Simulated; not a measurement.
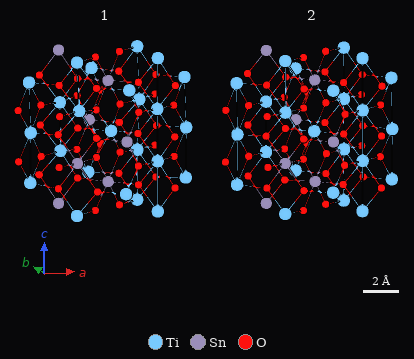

Two geometries of a crystal of Ti19Sn5O48 (a generated structure, set up in P1), drawn at one scale. One is the start of a relaxation, the other its converged end. A ball-and-stick model of the atoms within 5.8 Å of the atom that moves most (axes of the cell of the calculation (origin shifted)), seen slightly off an axis.

Level of theory: DFT, PBEsol, PAW, plane waves. Set-up: plane-wave cutoff 420 eV; k-point mesh 1 × 1 × 1; mesh shifted by (0.25, 0.25, 0.25); no spin polarisation; cell relaxed at fixed alpha, beta, gamma; force threshold 0.03 eV/Å; at most 80 steps.

Which of the two is the end point?

Structure 1 is the relaxed one. Over 11 geometry steps the energy falls by 3.179 eV per cell of the calculation. The largest force component goes from 2.9 to 0.025 eV/Å. The pressure goes from 2.77 to −0.01 GPa. The atom that moves furthest relative to the cell is a Ti atom (0.22 Å along [3 −2 0]). By element the largest moves are Ti 0.22 Å, O 0.14 Å, Sn 0.06 Å. The drawn cell changes as follows: a 9.250 → 9.291 Å (+0.4 %), b 9.250 → 9.274 Å (+0.3 %), c 8.972 → 8.996 Å (+0.3 %); the volume changes by +1.0 %. Near-neighbour distances that change, for instance: O–Ti 1.963 → 2.248 Å, O–Ti 1.974 → 2.206 Å, Ti–Ti 3.022 → 2.843 Å, O–Ti 1.947 → 2.117 Å. Bond angles that change, for instance: Ti–O–Ti 129.4° → 139.2°, O–Ti–O 177.8° → 169.2°, O–Ti–O 91.7° → 83.8°. The space group stays P1 (No. 1).

Run time: the run behind this (72 atoms in its input) took 2.6 min (wall time) on 7 threads of Arm Neoverse V2. The host was shared, so the time is rough. The program was a development build.
